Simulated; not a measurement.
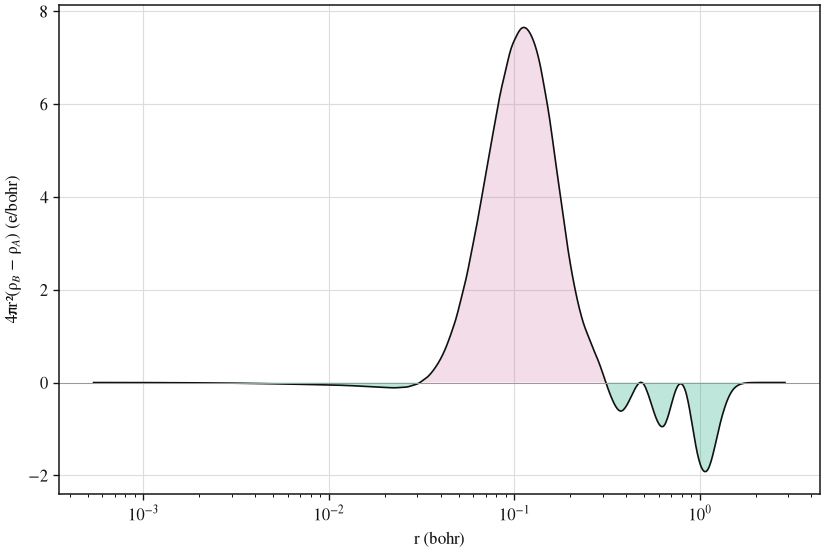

The neptunium ion Np⁷⁰⁺ was computed in two configurations: [Ar] 3d4 7d1 (high spin); [Ar] 3d5 (high spin). Computed with the in-house radial solver: non-relativistic Kohn-Sham, TPSS, spin-polarised, spherical densities, point nucleus.

The plot shows the radial density of run B less that of run A; on the logarithmic r axis, areas aren't charges.

**Assign A and B and describe the change of the density.**

A is [Ar] 3d4 7d1 (high spin); B is [Ar] 3d5 (high spin). B holds 0.94 electrons more than A where the difference is positive (most at r = 0.11 bohr) and 0.94 electrons fewer where it is negative (most at r = 1.1 bohr), with no net change. The energy of B less that of A is −7071 eV.

Of two timed runs behind this, the shorter took 0.13 s of wall time and the longer 0.14 s, on one thread (processor not recorded).
